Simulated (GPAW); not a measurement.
# The C K edge of TiC

TiC (space group Fm3̄m, No. 225), a = 4.328 Å. Nearest to the absorbing atom are six Ti at 2.16 Å. The C K edge was computed with LDA in GPAW, from dipole transitions into the empty bands. One of the 16 atoms of the repeated cell carries a core hole, and the excited electron sits in the lowest empty state. Each line is drawn as a Gaussian of 0.9 eV full width that widens to 3.5 eV at 25 eV.

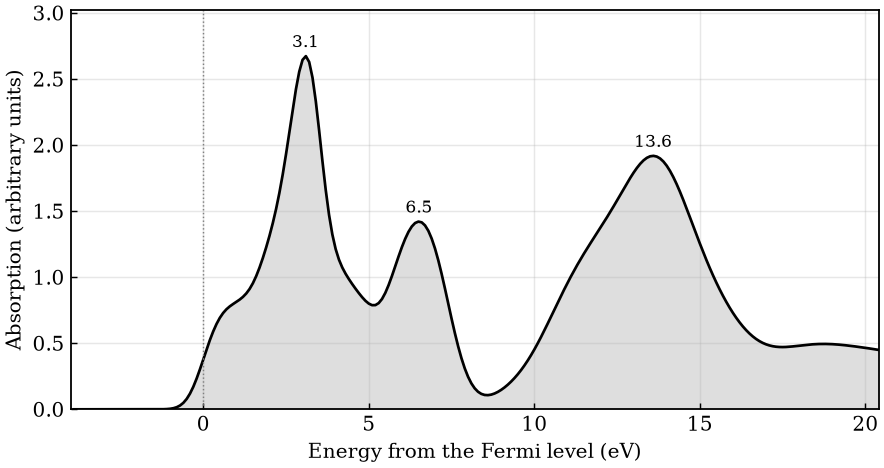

The dipole rule lets the 1s electron go into empty p states of the C atom alone. The curve peaks 3.1 eV above the Fermi level, with others at 6.5 eV and 13.6 eV (53 % and 72 % of its height). The holes repeat every 6.1 Å, close enough that they may still act on each other. At the upper end the intensity may be too low, as the partial waves used there are incomplete.

Measured cost of the runs behind these results (GPAW, LDA, TiC, 16 atoms, cutoff 500 eV), all on 4 MPI ranks of AMD EPYC 7B13 (Zen 3), shared host:

| run | k-mesh | spectrum's k-mesh | empty bands | core hole | wall time |
| --- | --- | --- | --- | --- | --- |
| SCF | 5×5×5 | – | – | – | 49 s |
| core-level spectrum | 4×4×4 | 6×6×6 | 125 | XCH | 2.2 min |
